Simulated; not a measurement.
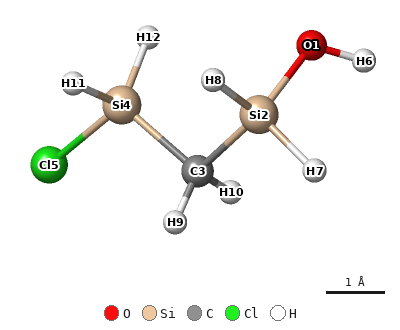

Starting structure of CH7ClOSi2 (coarse preliminary run). Style: ball-and-stick. Shown at a tilt.

The start comes from a force field.

Level of theory: RKS PBE-D4/def2-SVP.

Input
```yaml
crystal:
  periodic: [false, false, false]
  atoms:
    - {symbol: O, position_ang: [-0.342400, 2.017400, 0.995400]}
    - {symbol: Si, position_ang: [0.692200, 0.693700, 0.916200]}
    - {symbol: C, position_ang: [0.541000, -0.280600, -0.663700]}
    - {symbol: Si, position_ang: [-1.056100, -1.121700, -0.531900]}
    - {symbol: Cl, position_ang: [-1.279400, -2.267200, -2.243900]}
    - {symbol: H, position_ang: [0.053600, 2.856200, 0.716000]}
    - {symbol: H, position_ang: [2.094800, 1.218800, 0.966900]}
    - {symbol: H, position_ang: [0.492200, -0.156600, 2.103700]}
    - {symbol: H, position_ang: [1.344000, -0.966200, -0.797500]}
    - {symbol: H, position_ang: [0.590400, 0.367100, -1.550200]}
    - {symbol: H, position_ang: [-1.078900, -2.077800, 0.550300]}
    - {symbol: H, position_ang: [-2.233600, -0.228400, -0.522100]}
basis:
  gaussian: {orbitals: def2-SVP}
hamiltonian: {xc: pbe, dispersion: d4}
relax: {f_tol: 0.03, max_steps: 200}
```

Run as
```bash
dft run in.yaml --threads 4 --pin off --events-out ev --progress --plain --max-ram 10444MiB
```

> Where does the relaxation end?

After 18 accepted moves (19 points after the start) the energy has fallen by 35.1 kJ/mol. Largest force component: 1.4 eV/Å at the start, 0.025 eV/Å at the end. The line search rejected the trial step at point 9 of the run, counted from 0. The atom that moves furthest after the best rigid fit is H6 (0.98 Å). By element the largest moves are H 0.98 Å, O 0.61 Å, Si 0.27 Å, Cl 0.14 Å, C 0.14 Å. Among the contacts that change: C3–Si4 1.810 → 1.883 Å, Si4–H11 1.444 → 1.500 Å, C3–H9 1.064 → 1.112 Å, Si2–C3 1.862 → 1.892 Å. Bond angles that change, for instance: Si2–C3–Si4 104.7° → 111.8°, O1–Si2–H8 109.4° → 104.7°, O1–Si2–H7 107.4° → 111.7°. Among other motions, groups turn about Si2–C3 by about 40°, O1–Si2 by about 25°. The run took 32 s on 4 threads of Arm Neoverse V2, with other jobs on the host.

History of the run:

| step | E − E(0), kJ/mol | largest force component, eV/Å | note |
| --- | --- | --- | --- |
| 0 | 0.00 | 1.3700 |  |
| 1 | -26.20 | 0.5415 |  |
| 2 | -30.45 | 0.2149 |  |
| 3 | -30.90 | 0.0660 |  |
| 4 | -31.28 | 0.1309 |  |
| 5 | -31.52 | 0.3161 |  |
| 6 | -32.19 | 0.1592 |  |
| 7 | -32.26 | 0.2298 |  |
| 8 | -32.53 | 0.1361 |  |
| 9 | -31.85 | 0.6939 | rejected |
| 10 | -32.56 | 0.1299 |  |
| 11 | -32.98 | 0.1341 |  |
| 12 | -33.18 | 0.1678 |  |
| 13 | -33.45 | 0.2550 |  |
| 14 | -33.88 | 0.3254 |  |
| 15 | -34.31 | 0.2542 |  |
| 16 | -34.56 | 0.1750 |  |
| 17 | -34.86 | 0.1169 |  |
| 18 | -35.00 | 0.0665 |  |
| 19 | -35.08 | 0.0252 |  |

The structure at the end:

```xyz
12

O    -0.4510    1.5445    1.3725
Si    0.9617    0.7276    0.9306
C     0.6360   -0.3475   -0.5924
Si   -1.1541   -0.9279   -0.6678
Cl   -1.3645   -2.3611   -2.1787
H    -0.7236    2.2664    0.7797
H     2.0979    1.6833    0.6615
H     1.2857   -0.1372    2.1098
H     1.3016   -1.2377   -0.5629
H     0.8702    0.2034   -1.5285
H    -1.5686   -1.5672    0.6240
H    -2.0735    0.2080   -1.0087
```

After the run, drawn alike:

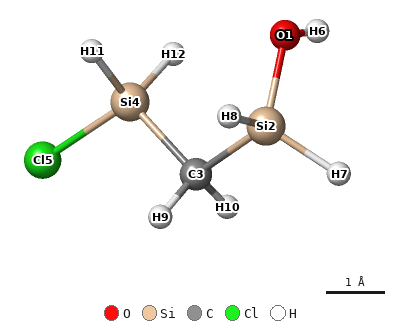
